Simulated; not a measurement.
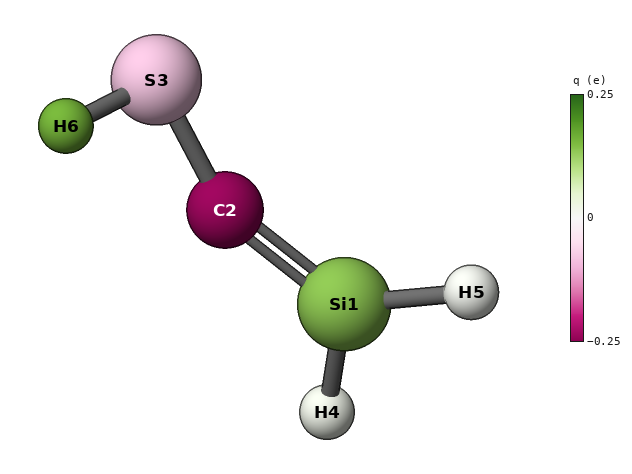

Atoms are coloured by their Mulliken charges. Charge 0, doublet. The geometry was computed by an optimisation with PBE0-D4/def2-TZVP. No frequency run is at hand to confirm it as a minimum. Properties computed with UKS PBE0-D4/def2-TZVP.

Which atom carries the highest charge (most positive or least negative)?

H6 (0.16 e).

And the lowest?

C2 (−0.24 e).

Give the Mulliken charges atom by atom.

```json
{"atom": "Si1", "value (e)": "0.14"}
{"atom": "C2", "value (e)": "−0.24"}
{"atom": "S3", "value (e)": "−0.08"}
{"atom": "H4", "value (e)": "0.01"}
{"atom": "H5", "value (e)": "0.01"}
{"atom": "H6", "value (e)": "0.16"}
```

Mulliken values depend strongly on the basis set and can even reverse the polarity of a bond.

The PBE0-D4/def2-TZVP relaxation behind this (6 atoms in its input) took 79 s on 2 threads of Arm Neoverse V1. The host was shared, and the program was a development build.
